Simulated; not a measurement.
# B2Se: a trial structure relaxed, part 2 of 3

The task: take a trial cell of B2Se to zero force and stress.

DFT PBE, scalar-relativistic, plane waves, PAW. Earlier steps stand in the parts before.

### 4 Relaxation on the finer mesh

The end of the coarse run is made exact in the group found at a tolerance of 0.06 Å and reduced to its primitive cell.

The input, input.yaml:

```yaml
crystal:
  lattice:
    - [3.8874778592, 0.0, 0.0]
    - [-1.9437389296, 3.3666545827, 0.0]
    - [0.0, 0.0, 5.0958853161]
  atoms:
    - { symbol: B, position: [0.0, 0.0, 0.8523802166] }
    - { symbol: B, position: [0.0, 0.0, 0.1476197834] }
    - { symbol: Se, position: [0.0, 0.0, 0.5] }
basis:
  ecutwfc: 420
kpoints:
  mp_grid: { grid: [12, 12, 10] }
hamiltonian:
  xc: pbe
scf:
  occupations: { method: gaussian, width: 0.1 }
output:
  forces: true
  stress: true
  eigenvalues: true
relax:
  adjacent_minimum: "off"
  f_tol: 0.01
  max_steps: 80
  cell: { stress_tol: 0.05 }
```

Command:

```console
$ dft run input.yaml --threads 1 --pin off --max-ram 2560MiB --backend cpu --events-out ev --progress --plain --runs-dir out
```

The log of the run:

```text
Warning: RAYON_NUM_THREADS=1 ignored (pool sized by the plan → 1); use --threads N
[... 9 set-up lines as earlier in the session ...]
Crystal: 3 atoms, lattice volume = 66.694 Å³
Basis set: ecut = 420 eV, 1301 PW (Γ), exchange–correlation on 54×54×72 points (8 copies of the dense FFT grid, shifted against one another)
Bands: 15, of which v1, the nominal top of the filled ones, is band 11 counted from 1 (10 counted from 0)
[... 1 set-up line as earlier in the session ...]
Space group: P6/mmm (ITA 191), of the structure as read, at distance tolerance 4.1e-5 Å
k-points: 114 of 1440
[... 8 set-up lines as earlier in the session ...]
SCF iter   1: F=—  HF=-5776.534247 eV  |F-HF|=—  |Δ(HF+E_count)|=         —  Δρ=1.10e-2  dr2=1.66e-1  ethr=1.77e-3  ⟨swp⟩=5.5  Hψ=9506  notcnv=0
preconditioner: auto → LDOS  [metal: Δε(μ)=0.045 eV  Ē_g=9.735 eV  σ=0.100 eV  W_gap=0.24  n_scr=20 (ndim 8)  ℏωp=15.8 eV  f_vac=0.032  D(μ)=1.24/eV (n_scr^D=2)  β→1.0]
SCF iter   2: F=—  HF=-5776.498455 eV  |F-HF|=—  |Δ(HF+E_count)|=   3.58e-2  Δρ=4.21e-3  dr2=1.37e-2  ethr=7.54e-4  ⟨swp⟩=3.1  Hψ=3431  notcnv=0  defer=33
SCF iter   3: F=—  HF=-5776.496441 eV  |F-HF|=—  |Δ(HF+E_count)|=   2.01e-3  Δρ=8.52e-4  dr2=4.36e-4  ethr=6.22e-5  ⟨swp⟩=2.1  Hψ=3248  notcnv=0  defer=33
SCF iter   4: F=—  HF=-5776.496303 eV  |F-HF|=—  |Δ(HF+E_count)|=   1.38e-4  Δρ=3.43e-4  dr2=2.52e-5  ethr=1.98e-6  ⟨swp⟩=2.0  Hψ=2872  notcnv=0  defer=33
SCF iter   5: F=—  HF=-5776.496337 eV  |F-HF|=—  |Δ(HF+E_count)|=   3.36e-5  Δρ=9.05e-5  dr2=2.29e-6  ethr=1.14e-7  ⟨swp⟩=2.0  Hψ=2928  notcnv=0  defer=33
SCF iter   6: F=-5776.496340 eV  HF=-5776.496339 eV  |F-HF|=9.96e-8  |Δ(HF+E_count)|=   2.51e-6  Δρ=1.42e-5  dr2=4.66e-8  ethr=4.55e-10  ⟨swp⟩=6.2  Hψ=8839  notcnv=0
SCF 1 converged in 6 iterations: F = -5776.496340 eV  dr2 = 4.66e-8
relax step   1: F+E_penalty+E_count = -5776.49633956 eV  Δ(F+E_penalty+E_count) = +0.000e0 eV  max|allowed force component| = 4.151e-2 eV/Å  Δτ_max = 0.0000 Å  P = +0.193 GPa  Ω = 66.694 Å³  (6 SCF iters, dr2 threshold 1.00e-7 eV, accepted)
Crystal: 3 atoms, lattice volume = 68.337 Å³
Basis set: ecut = 420 eV, 1373 PW (Γ), exchange–correlation on 54×54×72 points (8 copies of the dense FFT grid, shifted against one another)
[... 2 set-up lines as earlier in the session ...]
iter 1 solved again at ethr=7.84e-6 eV; its pass at ethr=3.10e-3 eV (dr2=1.73e-3 eV) is discarded
SCF iter   1: F=—  HF=-5776.500853 eV  |F-HF|=—  |Δ(HF+E_count)|=         —  Δρ=1.10e-3  dr2=1.70e-3  ethr=7.84e-6  ⟨swp⟩=2.0  Hψ=11473  notcnv=0
preconditioner: auto → LDOS  [metal: Δε(μ)=0.051 eV  Ē_g=9.774 eV  σ=0.100 eV  W_gap=0.28  n_scr=20 (ndim 8)  ℏωp=15.6 eV  f_vac=0.041  D(μ)=1.26/eV (n_scr^D=2)  β→1.0]
SCF iter   2: F=—  HF=-5776.500443 eV  |F-HF|=—  |Δ(HF+E_count)|=   4.10e-4  Δρ=4.27e-4  dr2=9.95e-5  ethr=7.72e-6  ⟨swp⟩=2.0  Hψ=2191  notcnv=0
SCF iter   3: F=—  HF=-5776.500466 eV  |F-HF|=—  |Δ(HF+E_count)|=   2.28e-5  Δρ=1.23e-4  dr2=1.07e-5  ethr=4.52e-7  ⟨swp⟩=2.0  Hψ=2389  notcnv=0
SCF iter   4: F=—  HF=-5776.500468 eV  |F-HF|=—  |Δ(HF+E_count)|=   1.95e-6  Δρ=3.09e-5  dr2=8.95e-7  ethr=4.86e-8  ⟨swp⟩=2.0  Hψ=2953  notcnv=0
SCF iter   5: F=-5776.500467 eV  HF=-5776.500467 eV  |F-HF|=7.70e-10  |Δ(HF+E_count)|=   6.17e-7  Δρ=8.01e-6  dr2=5.77e-8  ethr=1.36e-9  ⟨swp⟩=6.9  Hψ=8990  notcnv=0
SCF 2 converged in 5 iterations: F = -5776.500467 eV  dr2 = 5.77e-8
relax step   2: F+E_penalty+E_count = -5776.50046698 eV  Δ(F+E_penalty+E_count) = -4.127e-3 eV  max|allowed force component| = 1.156e-2 eV/Å  Δτ_max = 0.0003 Å  P = +0.148 GPa  Ω = 68.337 Å³  energy of the carried Pulay correction = -7.059e-4 eV  (5 SCF iters, dr2 threshold 3.00e-7 eV, accepted)
Crystal: 3 atoms, lattice volume = 74.937 Å³
Basis set: ecut = 420 eV, 1445 PW (Γ), exchange–correlation on 54×54×72 points (8 copies of the dense FFT grid, shifted against one another)
iter 1 solved again at ethr=1.48e-4 eV; its pass at ethr=3.10e-3 eV (dr2=3.25e-2 eV) is discarded
SCF iter   1: F=—  HF=-5776.509284 eV  |F-HF|=—  |Δ(HF+E_count)|=         —  Δρ=4.48e-3  dr2=3.26e-2  ethr=1.48e-4  ⟨swp⟩=1.9  Hψ=13213  notcnv=0
preconditioner: auto → LDOS  [metal: Δε(μ)=0.017 eV  Ē_g=9.775 eV  σ=0.100 eV  W_gap=0.10  n_scr=20 (ndim 8)  ℏωp=14.9 eV  f_vac=0.118  D(μ)=1.18/eV (n_scr^D=2)  β→1.0]
SCF iter   2: F=—  HF=-5776.501031 eV  |F-HF|=—  |Δ(HF+E_count)|=   8.25e-3  Δρ=1.77e-3  dr2=2.06e-3  ethr=1.48e-4  ⟨swp⟩=2.0  Hψ=2714  notcnv=0
SCF iter   3: F=—  HF=-5776.501277 eV  |F-HF|=—  |Δ(HF+E_count)|=   2.46e-4  Δρ=4.86e-4  dr2=2.00e-4  ethr=9.36e-6  ⟨swp⟩=2.4  Hψ=3612  notcnv=0
SCF iter   4: F=—  HF=-5776.501319 eV  |F-HF|=—  |Δ(HF+E_count)|=   4.18e-5  Δρ=1.24e-4  dr2=1.74e-5  ethr=9.10e-7  ⟨swp⟩=2.0  Hψ=2902  notcnv=0
SCF iter   5: F=—  HF=-5776.501303 eV  |F-HF|=—  |Δ(HF+E_count)|=   1.53e-5  Δρ=3.19e-5  dr2=1.04e-6  ethr=7.89e-8  ⟨swp⟩=2.0  Hψ=2928  notcnv=0
SCF iter   6: F=-5776.501304 eV  HF=-5776.501304 eV  |F-HF|=1.99e-8  |Δ(HF+E_count)|=   3.87e-7  Δρ=6.37e-6  dr2=3.44e-8  ethr=1.36e-9  ⟨swp⟩=7.4  Hψ=9422  notcnv=0
SCF 3 converged in 6 iterations: F = -5776.501304 eV  dr2 = 3.44e-8
relax step   3: F+E_penalty+E_count = -5776.50130379 eV  Δ(F+E_penalty+E_count) = -8.368e-4 eV  max|allowed force component| = 2.554e-2 eV/Å  Δτ_max = 0.0005 Å  P = +0.065 GPa  Ω = 74.937 Å³  energy of the carried Pulay correction = -3.376e-3 eV  (6 SCF iters, dr2 threshold 3.00e-7 eV, accepted)
Crystal: 3 atoms, lattice volume = 72.761 Å³
Basis set: ecut = 420 eV, 1397 PW (Γ), exchange–correlation on 54×54×72 points (8 copies of the dense FFT grid, shifted against one another)
iter 1 solved again at ethr=1.26e-5 eV; its pass at ethr=3.10e-3 eV (dr2=2.76e-3 eV) is discarded
SCF iter   1: F=—  HF=-5776.504467 eV  |F-HF|=—  |Δ(HF+E_count)|=         —  Δρ=1.34e-3  dr2=2.77e-3  ethr=1.26e-5  ⟨swp⟩=2.1  Hψ=12723  notcnv=0
preconditioner: auto → LDOS  [metal: Δε(μ)=0.052 eV  Ē_g=9.755 eV  σ=0.100 eV  W_gap=0.27  n_scr=20 (ndim 8)  ℏωp=15.1 eV  f_vac=0.076  D(μ)=1.12/eV (n_scr^D=2)  β→1.0]
SCF iter   2: F=—  HF=-5776.503796 eV  |F-HF|=—  |Δ(HF+E_count)|=   6.71e-4  Δρ=5.38e-4  dr2=2.12e-4  ethr=1.26e-5  ⟨swp⟩=2.0  Hψ=2196  notcnv=0
SCF iter   3: F=—  HF=-5776.503827 eV  |F-HF|=—  |Δ(HF+E_count)|=   3.09e-5  Δρ=1.45e-4  dr2=1.68e-5  ethr=9.64e-7  ⟨swp⟩=2.2  Hψ=2516  notcnv=0
SCF iter   4: F=—  HF=-5776.503829 eV  |F-HF|=—  |Δ(HF+E_count)|=   1.78e-6  Δρ=3.43e-5  dr2=1.15e-6  ethr=7.64e-8  ⟨swp⟩=2.0  Hψ=2954  notcnv=0
SCF iter   5: F=-5776.503827 eV  HF=-5776.503827 eV  |F-HF|=2.36e-8  |Δ(HF+E_count)|=   1.16e-6  Δρ=9.56e-6  dr2=7.85e-8  ethr=1.36e-9  ⟨swp⟩=7.1  Hψ=9852  notcnv=0
SCF 4 converged in 5 iterations: F = -5776.503827 eV  dr2 = 7.85e-8
relax step   4: F+E_penalty+E_count = -5776.50382743 eV  Δ(F+E_penalty+E_count) = -2.524e-3 eV  max|allowed force component| = 2.979e-3 eV/Å  Δτ_max = 0.0003 Å  P = +0.001 GPa  Ω = 72.761 Å³  energy of the carried Pulay correction = -2.524e-3 eV  (5 SCF iters, dr2 threshold 3.00e-7 eV, accepted)
Crystal: 3 atoms, lattice volume = 72.423 Å³
iter 1 solved again at ethr=4.98e-7 eV; its pass at ethr=3.10e-3 eV (dr2=1.10e-4 eV) is discarded
SCF iter   1: F=—  HF=-5776.503994 eV  |F-HF|=—  |Δ(HF+E_count)|=         —  Δρ=2.34e-4  dr2=8.49e-5  ethr=4.98e-7  ⟨swp⟩=2.0  Hψ=11309  notcnv=0
preconditioner: auto → LDOS  [metal: Δε(μ)=0.052 eV  Ē_g=9.757 eV  σ=0.100 eV  W_gap=0.27  n_scr=20 (ndim 8)  ℏωp=15.1 eV  f_vac=0.075  D(μ)=1.12/eV (n_scr^D=2)  β→1.0]
SCF iter   2: F=—  HF=-5776.503988 eV  |F-HF|=—  |Δ(HF+E_count)|=   6.77e-6  Δρ=9.36e-5  dr2=6.28e-6  ethr=3.86e-7  ⟨swp⟩=2.0  Hψ=2197  notcnv=0
SCF iter   3: F=—  HF=-5776.503989 eV  |F-HF|=—  |Δ(HF+E_count)|=   8.23e-7  Δρ=2.48e-5  dr2=4.75e-7  ethr=2.86e-8  ⟨swp⟩=2.0  Hψ=2322  notcnv=0
SCF iter   4: F=—  HF=-5776.503989 eV  |F-HF|=—  |Δ(HF+E_count)|=   9.26e-8  Δρ=5.26e-6  dr2=2.88e-8  ethr=2.16e-9  ⟨swp⟩=2.0  Hψ=2909  notcnv=0
SCF iter   5: F=-5776.503989 eV  HF=-5776.503989 eV  |F-HF|=1.07e-9  |Δ(HF+E_count)|=   1.58e-8  Δρ=1.32e-6  dr2=1.64e-9  ethr=3.31e-11  ⟨swp⟩=6.0  Hψ=8825  notcnv=0
SCF 5 converged in 5 iterations: F = -5776.503989 eV  dr2 = 1.64e-9
relax step   5: F+E_penalty+E_count = -5776.50398858 eV  Δ(F+E_penalty+E_count) = -1.611e-4 eV  max|allowed force component| = 5.217e-4 eV/Å  Δτ_max = 0.0000 Å  P = +0.002 GPa  Ω = 72.423 Å³  energy of the carried Pulay correction = -2.389e-3 eV  (5 SCF iters, dr2 threshold 7.28e-9 eV, accepted)
Basis set: ecut = 420 eV, 1397 PW (Γ), exchange–correlation on 60×60×72 points (8 copies of the dense FFT grid, shifted against one another)
Initial wavefunctions: pseudopotential atomic-orbital guess (no wavefunctions were taken with the density)
iter 1 solved again at ethr=9.26e-8 eV; its pass at ethr=3.10e-3 eV (dr2=2.04e-5 eV) is discarded
SCF iter   1: F=—  HF=-5776.495199 eV  |F-HF|=—  |Δ(HF+E_count)|=         —  Δρ=6.90e-4  dr2=1.44e-5  ethr=9.26e-8  ⟨swp⟩=3.2  Hψ=14082  notcnv=0
preconditioner: auto → LDOS  [metal: Δε(μ)=0.052 eV  Ē_g=9.759 eV  σ=0.100 eV  W_gap=0.27  n_scr=20 (ndim 8)  ℏωp=15.1 eV  f_vac=0.077  D(μ)=1.12/eV (n_scr^D=2)  β→1.0]
SCF iter   2: F=—  HF=-5776.507728 eV  |F-HF|=—  |Δ(HF+E_count)|=   1.25e-2  Δρ=5.39e-5  dr2=4.50e-6  ethr=6.56e-8  ⟨swp⟩=2.3  Hψ=2440  notcnv=0
SCF iter   3: F=—  HF=-5776.507722 eV  |F-HF|=—  |Δ(HF+E_count)|=   6.13e-6  Δρ=2.69e-5  dr2=5.39e-7  ethr=2.04e-8  ⟨swp⟩=2.0  Hψ=2268  notcnv=0
SCF iter   4: F=—  HF=-5776.507731 eV  |F-HF|=—  |Δ(HF+E_count)|=   8.99e-6  Δρ=4.16e-6  dr2=1.68e-8  ethr=2.45e-9  ⟨swp⟩=2.0  Hψ=2360  notcnv=0
SCF iter   5: F=—  HF=-5776.507731 eV  |F-HF|=—  |Δ(HF+E_count)|=   2.52e-8  Δρ=8.65e-7  dr2=4.90e-10  ethr=7.62e-11  ⟨swp⟩=2.5  Hψ=2812  notcnv=0
SCF iter   6: F=—  HF=-5776.507731 eV  |F-HF|=—  |Δ(HF+E_count)|=  3.46e-11  Δρ=3.53e-7  dr2=1.34e-10  ethr=2.23e-12  ⟨swp⟩=2.0  Hψ=2969  notcnv=0
SCF iter   7: F=-5776.507731 eV  HF=-5776.507731 eV  |F-HF|=9.09e-12  |Δ(HF+E_count)|=  3.91e-11  Δρ=1.12e-7  dr2=9.51e-12  ethr=1.00e-12  ⟨swp⟩=5.6  Hψ=9490  notcnv=0
the search or the solves at the SCF's close seem to have found levels that the self-consistency loop had missed (the run counts 1). By its estimate they hold under 1e-12 electrons; where the run keeps them, the occupations were computed again with them
SCF 6 converged in 7 iterations: F = -5776.507731 eV  dr2 = 9.51e-12
relax step   6: F+E_penalty+E_count = -5776.50773062 eV  Δ(F+E_penalty+E_count) = -3.742e-3 eV  max|allowed force component| = 8.155e-4 eV/Å  Δτ_max = 0.0000 Å  P = +0.055 GPa  Ω = 72.423 Å³  stress off target by 7.72e-2 GPa  SCF on the basis re-selected at this cell (its energy is not comparable with the rows above)  (7 SCF iters)
basis re-selected at this cell: Δ(F+E_penalty+E_count) = -3.742e-3 eV, ΔP = +0.053 GPa vs the last step (what re-selecting the basis moved, of the pressure what is left beyond the Pulay correction that the steps carried, after the strain that the cell walked since its last selection, with what the two solves' SCF thresholds leave and, on support functions, any second-order correction that the steps lacked; it is no measure of the basis error at this ecutwfc). The dense FFT grid was sized anew with the basis: this SCF ran on 30×30×36 points, the steps before it on 27×27×36, so part of this shift can come from that change (see relax.cell in the input reference). This SCF's stress stands 7.72e-2 GPa from its target on what of the cell is left free (relax.cell.stress_tol is 5.00e-2 GPa) and its largest allowed force component is 8.15e-4 eV/Å (relax.f_tol is 1.00e-2 eV/Å): not within both, so this SCF does not close the relaxation
Crystal: 3 atoms, lattice volume = 73.355 Å³
Basis set: ecut = 420 eV, 1421 PW (Γ), exchange–correlation on 60×60×72 points (8 copies of the dense FFT grid, shifted against one another)
iter 1 solved again at ethr=4.23e-6 eV; its pass at ethr=3.10e-3 eV (dr2=9.31e-4 eV) is discarded
SCF iter   1: F=—  HF=-5776.507785 eV  |F-HF|=—  |Δ(HF+E_count)|=         —  Δρ=6.70e-4  dr2=7.24e-4  ethr=4.23e-6  ⟨swp⟩=2.0  Hψ=11266  notcnv=0
preconditioner: auto → LDOS  [metal: Δε(μ)=0.051 eV  Ē_g=9.755 eV  σ=0.100 eV  W_gap=0.27  n_scr=20 (ndim 8)  ℏωp=15.0 eV  f_vac=0.084  D(μ)=1.14/eV (n_scr^D=2)  β→1.0]
SCF iter   2: F=—  HF=-5776.507595 eV  |F-HF|=—  |Δ(HF+E_count)|=   1.90e-4  Δρ=2.70e-4  dr2=5.30e-5  ethr=3.29e-6  ⟨swp⟩=2.0  Hψ=2196  notcnv=0
SCF iter   3: F=—  HF=-5776.507588 eV  |F-HF|=—  |Δ(HF+E_count)|=   7.38e-6  Δρ=7.28e-5  dr2=4.52e-6  ethr=2.41e-7  ⟨swp⟩=2.0  Hψ=2381  notcnv=0
SCF iter   4: F=—  HF=-5776.507588 eV  |F-HF|=—  |Δ(HF+E_count)|=   5.92e-7  Δρ=1.76e-5  dr2=3.27e-7  ethr=2.05e-8  ⟨swp⟩=2.0  Hψ=2929  notcnv=0
SCF iter   5: F=—  HF=-5776.507588 eV  |F-HF|=—  |Δ(HF+E_count)|=   2.35e-7  Δρ=4.53e-6  dr2=1.85e-8  ethr=1.49e-9  ⟨swp⟩=2.0  Hψ=2966  notcnv=0
SCF iter   6: F=-5776.507588 eV  HF=-5776.507588 eV  |F-HF|=5.43e-10  |Δ(HF+E_count)|=   9.61e-9  Δρ=9.65e-7  dr2=6.64e-10  ethr=6.76e-11  ⟨swp⟩=5.4  Hψ=7246  notcnv=0
SCF 7 converged in 6 iterations: F = -5776.507588 eV  dr2 = 6.64e-10
relax step   7: F+E_penalty+E_count = -5776.50758799 eV  Δ(F+E_penalty+E_count) = +1.426e-4 eV  max|allowed force component| = 2.410e-3 eV/Å  Δτ_max = 0.0000 Å  P = +0.023 GPa  Ω = 73.355 Å³  energy of the carried Pulay correction = -4.018e-4 eV  (6 SCF iters, dr2 threshold 1.49e-8 eV, accepted)
iter 1 solved again at ethr=6.01e-8 eV; its pass at ethr=3.10e-3 eV (dr2=1.32e-5 eV) is discarded
SCF iter   1: F=—  HF=-5776.505510 eV  |F-HF|=—  |Δ(HF+E_count)|=         —  Δρ=2.56e-4  dr2=1.29e-6  ethr=6.01e-8  ⟨swp⟩=3.3  Hψ=14227  notcnv=0
preconditioner: auto → LDOS  [metal: Δε(μ)=0.051 eV  Ē_g=9.754 eV  σ=0.100 eV  W_gap=0.27  n_scr=20 (ndim 8)  ℏωp=15.0 eV  f_vac=0.083  D(μ)=1.14/eV (n_scr^D=2)  β→1.0]
SCF iter   2: F=—  HF=-5776.507993 eV  |F-HF|=—  |Δ(HF+E_count)|=   2.48e-3  Δρ=1.20e-5  dr2=2.12e-7  ethr=5.86e-9  ⟨swp⟩=2.2  Hψ=2426  notcnv=0
SCF iter   3: F=—  HF=-5776.507993 eV  |F-HF|=—  |Δ(HF+E_count)|=   5.41e-8  Δρ=5.00e-6  dr2=2.42e-8  ethr=9.64e-10  ⟨swp⟩=2.0  Hψ=2338  notcnv=0
SCF iter   4: F=—  HF=-5776.507994 eV  |F-HF|=—  |Δ(HF+E_count)|=   2.88e-7  Δρ=1.23e-6  dr2=1.88e-9  ethr=1.10e-10  ⟨swp⟩=2.0  Hψ=2292  notcnv=0
SCF iter   5: F=—  HF=-5776.507994 eV  |F-HF|=—  |Δ(HF+E_count)|=  6.20e-10  Δρ=5.27e-7  dr2=3.23e-10  ethr=8.53e-12  ⟨swp⟩=2.0  Hψ=2966  notcnv=0
SCF iter   6: F=-5776.507994 eV  HF=-5776.507994 eV  |F-HF|=2.36e-11  |Δ(HF+E_count)|=  2.04e-10  Δρ=1.12e-7  dr2=7.84e-12  ethr=1.00e-12  ⟨swp⟩=5.7  Hψ=9869  notcnv=0
SCF 8 converged in 6 iterations: F = -5776.507994 eV  dr2 = 7.84e-12
relax step   8: F+E_penalty+E_count = -5776.50799379 eV  Δ(F+E_penalty+E_count) = -4.058e-4 eV  max|allowed force component| = 2.431e-3 eV/Å  Δτ_max = 0.0000 Å  P = +0.026 GPa  Ω = 73.355 Å³  stress off target by 4.26e-2 GPa  SCF on the basis re-selected at this cell (its energy is not comparable with the rows above)  (6 SCF iters)
basis re-selected at this cell: Δ(F+E_penalty+E_count) = -4.058e-4 eV, ΔP = +0.002 GPa vs the last step (what re-selecting the basis moved, of the pressure what is left beyond the Pulay correction that the steps carried, after the strain that the cell walked since its last selection, with what the two solves' SCF thresholds leave and, on support functions, any second-order correction that the steps lacked; it is no measure of the basis error at this ecutwfc). This SCF's stress stands 4.26e-2 GPa from its target on what of the cell is left free (relax.cell.stress_tol is 5.00e-2 GPa) and its largest allowed force component is 2.43e-3 eV/Å (relax.f_tol is 1.00e-2 eV/Å): within both
SCF converged after 6 iterations
Free energy (F): -5776.507994 eV
Harris-Foulkes:  -5776.507994 eV  (|F-HF|=2.36e-11)
Internal energy: -5776.502320 eV  (E = F + TS)
E sigma→0 (E₀):  -5776.505157 eV
Entropy (-TS):   -0.005674 eV (-1.891 meV/atom)
Fermi energy:    2.556014 eV
--- Per-component energies (eV) ---
  E_band       = -511.132345
  E_kinetic    = 208.126543
  E_local      = -3376.108745  (includes V_loc(G=0)·N_el)
  E_nonlocal   = -570.775102
  E_hartree    = 1590.811807
  E_xc         = -163.126041
  E_vxc        = -167.228578  (∫ρ·V_xc dr)
  E_paw        = -2068.941380  (= ΣΔE_a)
  E_vpaw       = 213.230598  (= ΣTr[D̂ρ^β])
  E_aug_tail   = -0.000614  (compensation charges beyond the density's cutoff)
  E_ewald      = -1396.488787
  E_smearing   = -0.005674  (= −TS)
  E_closure    = -0.000000  (closes the sum)
  Σ components = -5776.507994   (vs F -5776.507994, Δ=0.00e0)
--- Forces (eV/Å), atoms counted from 1 ---
  atom   1  B      0.00000000     0.00000000     0.00243111
  atom   2  B      0.00000000     0.00000000    -0.00243111
  atom   3  Se     0.00000000    -0.00000000     0.00000000
  max |Σ_I F_I| component: 6.16e-33 eV/Å
--- Stress (GPa, compression-positive) ---
        0.017419      -0.000000       0.000000
        0.000000       0.017419       0.000000
        0.000000       0.000000       0.042565
  P = ⅓ Tr σ = 0.0258 GPa (0.258 kbar)
--- Band table (eV; the first three rows and the last of 114) ---
  k-point 0: bands = ["-46.5122", "-46.4243", "-46.4243", "-46.3799", "-46.3799", "-12.8327", "-6.2001", "-4.8960", "-0.5371", "-0.5371", "4.8253", "4.8253", "5.4268", "6.3701", "6.3701"]
  k-point 1: bands = ["-46.5122", "-46.4243", "-46.4243", "-46.3799", "-46.3799", "-12.8263", "-6.3826", "-4.6627", "-0.4956", "-0.4956", "4.3719", "4.3719", "5.3061", "6.3975", "6.9077"]
  k-point 2: bands = ["-46.5122", "-46.4243", "-46.4243", "-46.3799", "-46.3799", "-12.8093", "-6.7167", "-4.1878", "-0.3770", "-0.3770", "3.6378", "3.6378", "4.9464", "6.4017", "7.8841"]
  k-point 113: bands = ["-46.5121", "-46.4244", "-46.4244", "-46.3798", "-46.3798", "-12.5309", "-6.9267", "-3.0510", "-1.1642", "-1.1642", "1.1288", "1.1288", "4.3727", "9.3975", "9.3975"]
--- Relaxed structure (6 steps of the walk, 6 accepted, 2 SCFs on fresh bases) ---
  F+E_penalty+E_count = -5776.50799379 eV   max|allowed force component| = 2.431e-3 eV/Å   (the final SCF, on the basis selected at the relaxed cell)
  cell:  # Å, volume = 73.3554 Å³
    - [4.079610480983871, -1.2308027096225242e-34, 0.0]
    - [-2.0398052404919356, 3.5330463140772848, 0.0]
    - [0.0, 0.0, 5.089369862923386]
  atoms:
    - { symbol: B, position: [6.3621359683902105e-37, 1.1917926096169622e-36, 0.8524844520966832] }
    - { symbol: B, position: [-4.066049365769992e-37, -8.938444572136702e-37, 0.1475155479033169] }
    - { symbol: Se, position: [-2.296086602620219e-37, -2.9794815240329213e-37, 0.49999999999999994] }
```

Wall time 93 s (1 thread of Arm Neoverse N1, shared host); peak memory 0.42 GiB.

Relaxation path:

| step | energy from step 1 (eV/cell) | largest force component (eV/Å) | pressure (GPa) | volume (Å³) |
| --- | --- | --- | --- | --- |
| 1 | 0.0000 | 0.0415 | 0.19 | 66.69 |
| 2 | -0.0041 | 0.0116 | 0.15 | 68.34 |
| 3 | -0.0050 | 0.0255 | 0.07 | 74.94 |
| 4 | -0.0075 | 0.0030 | 0.00 | 72.76 |
| 5 | -0.0076 | 0.0005 | 0.00 | 72.42 |
| 6 | -0.0114 | 0.0008 | 0.06 | 72.42 |
| 7 | -0.0112 | 0.0024 | 0.02 | 73.36 |
| 8 | -0.0117 | 0.0024 | 0.03 | 73.36 |

Step 1 is the start. Steps 6, 8 each repeat the geometry before them on a plane-wave basis chosen anew, so the energy can jump there without any move.

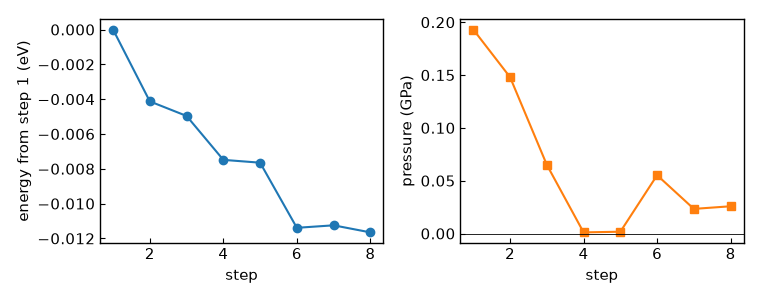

Energy and pressure along the relaxation.

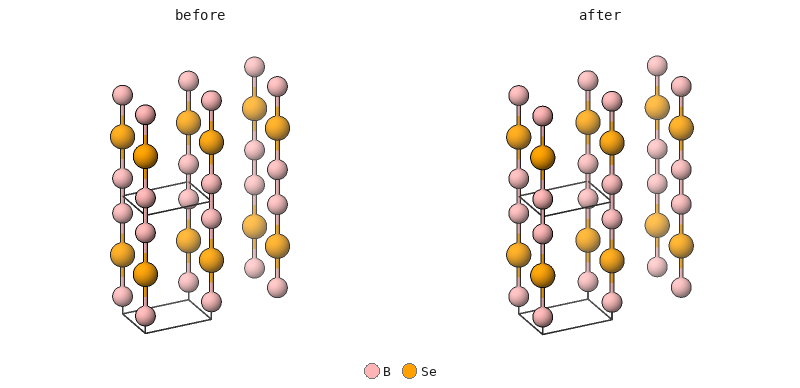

The structure before (left) and after (right) the relaxation, drawn at the same scale.

|  | before | after | change |
| --- | --- | --- | --- |
| a (Å) | 3.887 | 4.080 | +4.9 % |
| b (Å) | 3.887 | 4.080 | +4.9 % |
| c (Å) | 5.096 | 5.089 | -0.1 % |
| volume (Å³/atom) | 22.23 | 24.45 | +10.0 % |
| shortest distance (Å) | 1.505 | 1.502 | -0.2 % |
| space group (0.01 Å) | P6/mmm | P6/mmm | same |

The end holds layers, chains or molecules that no bond joins, and this functional has no dispersion term, so the space between them comes out too large.

Forces and stress were held to the start's 24 operations: a distortion of lower symmetry was not tested.

(Part 2 of 3 ends here.)
